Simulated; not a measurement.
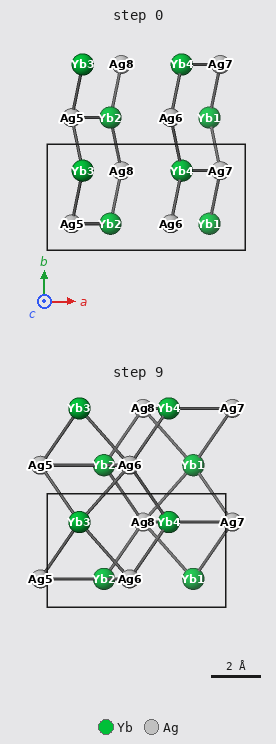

The structure of solid YbAg (a generated structure, set up in Pnma) (coarse preliminary run) before (top) and after (bottom) a relaxation, at one scale.

The picture is a ball-and-stick view of the cell of the calculation, repeated 1 × 2 × 1 with one cell outlined, seen along the c axis.

Method: DFT r2SCAN, scalar-relativistic, plane waves, PAW. Settings: plane-wave cutoff 500 eV; k-point mesh 4 × 4 × 4; occupations gaussian; smearing width 0.1 eV; no spin polarisation; cell and atoms relaxed; force threshold 0.05 eV/Å; at most 80 steps.

**Describe what moved and what it gained.**

After 8 accepted moves (9 points after the start) the energy has fallen by 1276 meV per atom. The largest force component goes from 3.6 to 0.032 eV/Å. Pressure: 15.67 GPa at the start and −0.02 GPa at the end. The SCF was repeated once at an unchanged geometry on a basis and grid sized afresh for the cell, which shifted the energy by less than 0.05 meV per atom at most. The largest moves relative to the cell, 1.24 Å, are those of Ag5, Ag6, Ag7 and Ag8. Ag7 goes along [3 0 1]. By element the largest moves are Ag 1.24 Å, Yb 0.09 Å. The drawn cell changes as follows: a 8.173 → 7.374 Å (−9.8 %), b 4.382 → 4.690 Å (+7.0 %), c 6.028 → 5.834 Å (−3.2 %); the volume changes by −6.6 %. Near-neighbour distances that change, for instance: Yb1–Ag8 4.264 → 3.131 Å, Yb1–Ag5 4.221 → 3.088 Å, Ag5–Ag7 3.771 → 2.892 Å, Yb1–Ag7 2.499 → 3.128 Å. New bonds form, among them: Ag5–Ag7 (3.77 → 2.89 Å), Ag6–Ag8 (3.77 → 2.89 Å), Yb1–Ag5 (4.22 → 3.09 Å), Yb1–Ag8 (4.26 → 3.13 Å). Bond angles that change, for instance: Yb2–Ag5–Yb3 103.1° → 77.2°, Yb3–Ag5–Yb3 122.5° → 97.1°, Ag5–Yb3–Ag5 122.5° → 97.1°. The space group stays Pnma (No. 62).

Limits of the set-up: 4f states are treated without a Hubbard U.

Cost: the r2SCAN cell relaxation behind this (8 atoms in its input) took 48 s of wall time on 8 threads of AMD EPYC 9R45 (Zen 5), with a peak memory of 2 GiB. Command: `dft run input.yaml --threads 8 --pin off --max-ram 14336MiB --backend cpu --events-out ev --progress --plain --runs-dir out`. The host was shared with other jobs. The program was a development build.
